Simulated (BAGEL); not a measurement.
# AlF3 (SMILES [F][Al]([F])[F]) at PBE0/6-311+G(d,p) (density fitting with qzvpp-jkfit)

What is the energy change on altering one bond length of AlF3 at PBE0/6-311+G** (density fitting with qzvpp-jkfit)? 

Program for the calculation: BAGEL 1.2.2.

1 further run of the same task is left out (set aside as unsound or not needed).

### 1 The molecule

AlF3: 4 atoms, total charge 0, spin state singlet. As SMILES, `[F][Al]([F])[F]`. The shape comes from GFN2-xTB, which is rough for such elements, and wasn't checked as a minimum.

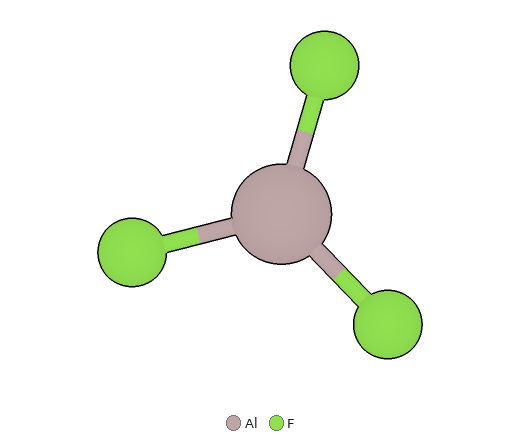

Viewed from a chosen angle; aluminium light grey, fluorine green.

### 2 The energy at PBE0/6-311+G(d,p) (density fitting with qzvpp-jkfit)

The input, input.json:

```json
{ "bagel" : [

{
  "title" : "molecule",
  "basis" : "6-311+gss.json",
  "df_basis" : "qzvpp-jkfit",
  "angstrom" : true,
  "geometry" : [
    { "atom" : "Al", "xyz" : [   -0.000200,   -0.000290,   -0.001260 ] },
    { "atom" : "F", "xyz" : [    1.630840,   -0.027090,    0.013490 ] },
    { "atom" : "F", "xyz" : [   -0.791540,    1.425990,   -0.016640 ] },
    { "atom" : "F", "xyz" : [   -0.839100,   -1.398610,    0.004400 ] }
  ]
},
{ "title" : "ks", "xc_func" : "pbe0" },
{ "title" : "print", "file" : "orbitals.molden", "orbitals" : true }

]}
```

The basis set 6-311+G** is read from a file made from the Basis Set Exchange's data (not shown).

The run is started by

```sh
BAGEL_NUM_THREADS=1 BAGEL input.json > input.out
```

What it wrote:

```text
* using 1 threads per process

  ===============================================================
  ===============================================================

  *** Geometry ***

  { "atom" : "Al", "xyz" : [     -0.000378,     -0.000548,     -0.002381 ] },
  { "atom" : "F", "xyz" : [      3.081841,     -0.051193,      0.025492 ] },
  { "atom" : "F", "xyz" : [     -1.495794,      2.694731,     -0.031445 ] },
  { "atom" : "F", "xyz" : [     -1.585669,     -2.642990,      0.008315 ] },

  Number of auxiliary basis functions:      359

  Since a DF basis is specified, we compute 2- and 3-index integrals:
    o Being stored without compression. Storage requirement is 0.026 GB

  Number of basis functions:       96
  Number of electrons      :       40

    * METHOD: MOLECULE                             0.10

  *** Kohn-Sham DFT ***

    * Removing 5812 points whose weight is below 1.00e-10
    * Grid points: 53812

  === Nuclear Repulsion ===
   159.3952553357

       - DIIS with orbital gradients will be used.

  === KS iteration (pbe0 / 6-311+gss.json) ===
      0       -451.51314229          0.32074004           0.18
      1       -435.55697544          0.23397830           0.18
      2       -480.60557652          0.26182201           0.18
      3       -532.09420846          0.14548686           0.18
      4       -533.90569830          0.14392775           0.18
      5       -541.08008583          0.04890810           0.18
      6       -541.04661417          0.05625837           0.17
      7       -541.82950813          0.01383801           0.17
      8       -541.86505633          0.00591073           0.17
      9       -541.87306258          0.00137984           0.18
     10       -541.87349032          0.00021244           0.18
     11       -541.87349946          0.00009006           0.18
     12       -541.87350132          0.00001159           0.18
     13       -541.87350136          0.00000216           0.18
     14       -541.87350136          0.00000098           0.18
     15       -541.87350136          0.00000041           0.18
     16       -541.87350136          0.00000007           0.18
     17       -541.87350136          0.00000001           0.17
     18       -541.87350136          0.00000001           0.18
     19       -541.87350136          0.00000000           0.18
    * SCF iteration converged.

    * Permanent dipole moment:
           (    0.001084,     0.001497,     0.005413) a.u.

    * METHOD: KS                                   3.71

    * METHOD: PRINT                                0.01

  ===============================================================
```

Run time: 4.2 s. Hardware: 1 thread of Arm Neoverse V2, shared host; peak memory 0.26 GiB.

### 3 The distorted shape

The input, job.json:

```json
{ "bagel": [

{
  "title": "molecule",
  "basis": "6-311+gss.json",
  "df_basis": "qzvpp-jkfit",
  "angstrom": true,
  "geometry": [
    { "atom": "Al", "xyz": [    0.125650,    0.209483,   -0.002109 ] },
    { "atom": "F", "xyz": [    1.756690,    0.182683,    0.012641 ] },
    { "atom": "F", "xyz": [   -0.665690,    1.635763,   -0.017489 ] },
    { "atom": "F", "xyz": [   -0.839100,   -1.398610,    0.004400 ] }
  ]
},
{
  "title": "ks",
  "xc_func": "pbe0"
},
{
  "title": "print",
  "file": "orbitals.molden",
  "orbitals": true
}

]}
```

The basis set 6-311+G** is read from a file made from the Basis Set Exchange's data (not shown).

The run is started by

```sh
BAGEL_NUM_THREADS=1 BAGEL job.json > job.out
```

What it wrote:

```text
* using 1 threads per process

  ===============================================================
  ===============================================================

  *** Geometry ***

  { "atom" : "Al", "xyz" : [      0.237444,      0.395865,     -0.003985 ] },
  { "atom" : "F", "xyz" : [      3.319663,      0.345221,      0.023888 ] },
  { "atom" : "F", "xyz" : [     -1.257972,      3.091144,     -0.033049 ] },
  { "atom" : "F", "xyz" : [     -1.585669,     -2.642990,      0.008315 ] },

  Number of auxiliary basis functions:      359

  Since a DF basis is specified, we compute 2- and 3-index integrals:
    o Being stored without compression. Storage requirement is 0.026 GB

  Number of basis functions:       96
  Number of electrons      :       40

    * METHOD: MOLECULE                             0.11

  *** Kohn-Sham DFT ***

    * Removing 5583 points whose weight is below 1.00e-10
    * Grid points: 54041

  === Nuclear Repulsion ===
   152.3026875558

       - DIIS with orbital gradients will be used.

  === KS iteration (pbe0 / 6-311+gss.json) ===
      0       -448.60045728          0.31424406           0.19
      1       -420.64484724          0.21081320           0.18
      2       -470.90367139          0.26729140           0.18
      3       -521.54230470          0.13665583           0.18
      4       -538.63645733          0.09532610           0.18
      5       -541.32211394          0.03998168           0.18
      6       -540.54904414          0.07654304           0.18
      7       -541.25741725          0.05353082           0.18
      8       -541.83387033          0.00905225           0.18
      9       -541.84645255          0.00577599           0.18
     10       -541.85417496          0.00059388           0.18
     11       -541.85425592          0.00003108           0.18
     12       -541.85425621          0.00001461           0.18
     13       -541.85425625          0.00000698           0.18
     14       -541.85425626          0.00000068           0.17
     15       -541.85425626          0.00000011           0.17
     16       -541.85425626          0.00000003           0.18
     17       -541.85425626          0.00000003           0.17
     18       -541.85425626          0.00000000           0.17
    * SCF iteration converged.

    * Permanent dipole moment:
           (   -0.196285,    -0.327480,     0.006604) a.u.

    * METHOD: KS                                   3.58

    * METHOD: PRINT                                0.01

  ===============================================================
```

Run time: 3.9 s. Hardware: 1 thread of Arm Neoverse V2, shared host; peak memory 0.26 GiB.

### 4 Summary of results

Level: PBE0/6-311+G** (density fitting with qzvpp-jkfit).

```
                                                          quantity          value
                                         first shape: total energy  -541.87350 Eh
                                        first shape: dipole moment         0.01 D
                                          first shape: HOMO energy      -11.88 eV
                                          first shape: LUMO energy       -1.81 eV
                                        first shape: HOMO–LUMO gap       10.07 eV
                                     distorted shape: total energy  -541.85426 Eh
                                    distorted shape: dipole moment         0.97 D
                                      distorted shape: HOMO energy      -11.24 eV
                                      distorted shape: LUMO energy       -2.39 eV
                                    distorted shape: HOMO–LUMO gap        8.85 eV
energy change with the Al1–F4 bond stretched from 1.631 to 1.875 Å       0.524 eV
```

**Reading.** With the Al1–F4 bond stretched from 1.631 to 1.875 Å the energy rises by 0.52 eV (12.1 kcal/mol). The first shape isn't relaxed at this level, so the change isn't measured from a minimum.
